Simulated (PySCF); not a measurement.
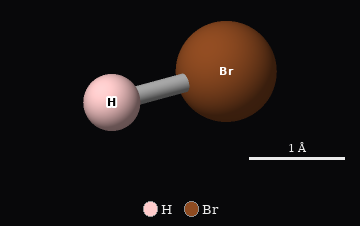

Figure 1. The input geometry (ball-and-stick view, seen at a tilt).

Run report: HBr, geometry relaxation

System: HBr.
Method: RKS PBE0-D4/def2-TZVP, density fitting (PySCF 2.14.0).

### Input
```python
import json, numpy as np
from pyscf import gto, scf, dft, mp, cc
EV, BOHR = 27.211386245988, 0.529177210903
mol = gto.M(atom="""
H 1.532130 -1.197435 -1.440097
Br 1.059167 -1.660737 -0.178183
""", basis="def2-tzvp", charge=0, spin=0, max_memory=8670, verbose=0)
def mean_field(mol, dm=None):
    mf = dft.RKS(mol, xc="pbe0").density_fit()
    mf.conv_tol = 1e-9; mf.grids.level = 4
    mf.kernel(dm0=dm)
    if not mf.converged: mf = mf.newton().run(mf.mo_coeff, mf.mo_occ)
    assert mf.converged
    return mf
def d4(mol):
    from pyscf.dispersion.dftd4 import DFTD4Dispersion
    real = gto.M(atom=[(mol.atom_pure_symbol(i), mol.atom_coord(i)) for i in range(2)], unit='B', charge=mol.charge, spin=None, basis='def2-svp', verbose=0)
    r = DFTD4Dispersion(real, xc="pbe0", atm=True).get_dispersion(grad=True); return r["energy"], r["gradient"]
def energy_and_gradient(mol, dm=None):
    mf = mean_field(mol, dm); e, g = d4(mol)
    return mf, (mf.e_tot + e) * EV, (mf.nuc_grad_method().kernel()[:2] + g) * EV / BOHR
out = {}
# rational-function steps on a BFGS-updated Hessian; the first Hessian (eV/A^2) comes from GFN2-xTB
H = np.load("h0.npy"); x = mol.atom_coords(unit="A").ravel(); dm = old = None; trust = 0.2; steps = []
for it in range(90):
    mol.set_geom_(x.reshape(-1, 3), unit="A"); mf, e, g = energy_and_gradient(mol, dm); g = g.ravel(); dm = mf.make_rdm1()
    print(f"relax step {it + 1}: E = {e:.6f} eV, largest force component {abs(g).max():.4f} eV/A", flush=True); steps.append([e, x.reshape(-1, 3).tolist(), (-g).reshape(-1, 3).tolist()])
    if abs(g).max() < 0.008: out['converged'] = True; break
    if old is not None:
        s, z = x - old[0], g - old[1]
        if s @ z > 1e-8: H = H + np.outer(z, z) / (s @ z) - np.outer(H @ s, H @ s) / (s @ H @ s)
        trust = max(0.03, trust / 2) if e > old[2] + 1e-4 else min(0.35, trust * 1.3)
    w, V = np.linalg.eigh(H); w = np.maximum(abs(w), 0.08); f = V.T @ g; M = np.diag(np.append(w, 0.0)); M[-1, :-1] = M[:-1, -1] = f
    dx = V @ (-f / (w - np.linalg.eigvalsh(M)[0])); big = np.linalg.norm(dx.reshape(-1, 3), axis=1).max(); dx *= min(1, trust / big)
    old = (x, g, e); x = x + dx
out.update(energy=e, forces=steps[-1][2], positions=steps[-1][1], steps=steps)
out['s2'] = mf.spin_square()[0]; out['nelec'] = mol.nelec
print(f"Total energy {out['energy']:.6f} eV, <S^2> {out['s2']:.4f}")
json.dump(out, open("out.json", "w"), default=float)
```

Hardware: 4 threads of AMD EPYC, 31 GiB of memory available, shared host.

Launch command:
```bash
OMP_NUM_THREADS=4 python run.py
```

### Log
```
relax step 1: E = -70054.579295 eV, largest force component 0.1025 eV/A
relax step 2: E = -70054.579487 eV, largest force component 0.0533 eV/A
relax step 3: E = -70054.579556 eV, largest force component 0.0006 eV/A
```

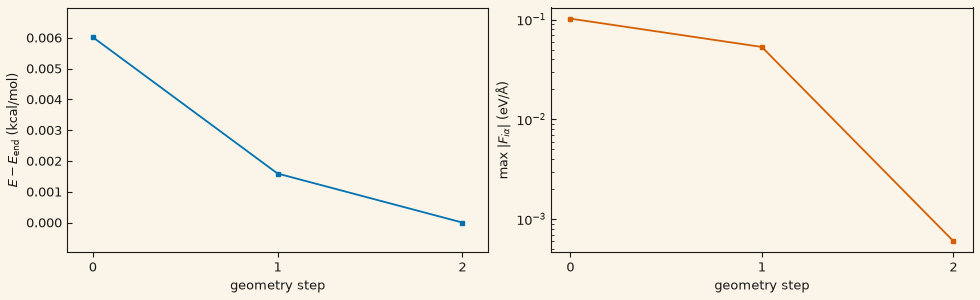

Figure 2. Progress of the relaxation, step by step (the first geometry is step 0 here and step 1 in the log). The energy falls by 0.01 kcal/mol in 2 geometry steps. Largest force component: 0.1 eV/Å at the start, 0.0006 eV/Å at the end. The atoms keep their places after the best rigid fit (all moves are under 0.005 Å). Distances before and after: H1–Br2 1.425 → 1.421 Å. (Atoms are counted from 1 in the order of the input.)

```
Total energy -70054.579556 eV, <S^2> 0.0000
```

### Trajectory as extended XYZ (Å, eV, eV/Å), 3 frames, from step=1 to step=3
```
2
Properties=species:S:1:pos:R:3:forces:R:3 step=1 energy=-70054.57930
H     1.5321   -1.1974   -1.4401   -0.0384  -0.0376   0.1025
Br    1.0592   -1.6607   -0.1782    0.0384   0.0376  -0.1025
2
Properties=species:S:1:pos:R:3:forces:R:3 step=2 energy=-70054.57949
H     1.5311   -1.1985   -1.4372    0.0200   0.0196  -0.0533
Br    1.0604   -1.6596   -0.1812   -0.0200  -0.0196   0.0533
2
Properties=species:S:1:pos:R:3:forces:R:3 step=3 energy=-70054.57956
H     1.5315   -1.1981   -1.4382   -0.0002  -0.0002   0.0006
Br    1.0601   -1.6600   -0.1803    0.0002   0.0002  -0.0006
```

### Summary

```csv
quantity,value
outcome,converged
total energy,−70054.5796 eV
largest force (length of the vector) at the end,0.001 eV/Å
wall time,1.3 s (CPU time 3.9 s)
peak memory,0.42 GiB
```
